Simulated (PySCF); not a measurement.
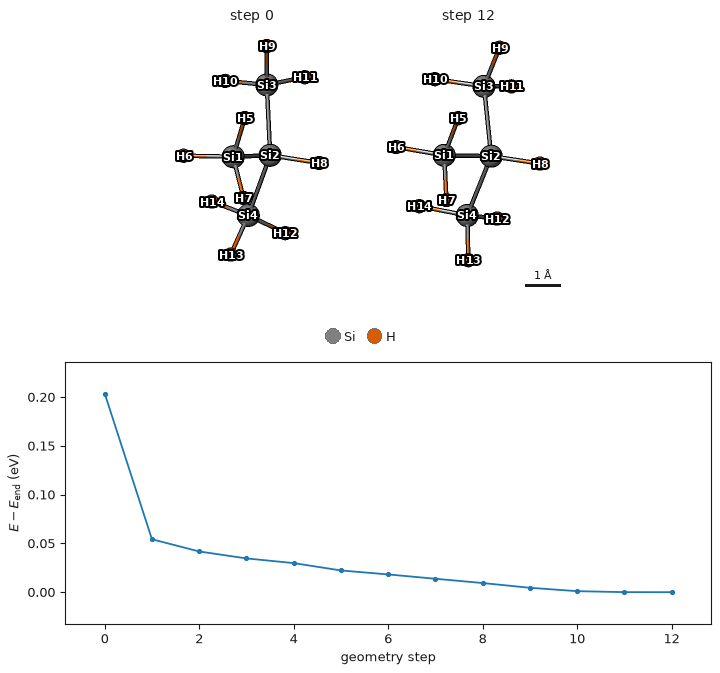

First and last geometry of a relaxation of Si₄H₁₀, with the history of the run. A ball-and-stick model, seen from a free direction.

The start comes from GFN2-xTB.

Computed with PBE0-D3(BJ)/def2-SVP geometry optimisation, gas phase in PySCF. 

### What do the curves and the structures tell?

It converged. H13 moves most after the best rigid fit: 0.65 Å. Largest moves by element: H 0.65 Å, Si 0.18 Å. Near-neighbour distances that change, for instance: Si1–H5 1.465 → 1.495 Å, Si1–H6 1.466 → 1.496 Å, Si1–Si2 2.327 → 2.345 Å, Si2–Si3 2.328 → 2.345 Å. Bond angles that change, for instance: Si1–Si2–Si3 113.9° → 109.1°, Si1–Si2–H8 105.3° → 109.9°, Si3–Si2–H8 105.7° → 109.9°. Among other motions, groups turn about Si2–Si4 by about 30°, Si2–Si3 by about 25°. The energy falls by 0.204 eV in 12 geometry steps. Cost: 74 s on 1 thread of AMD EPYC 9R45 96-Core Processor, with other jobs on the host.
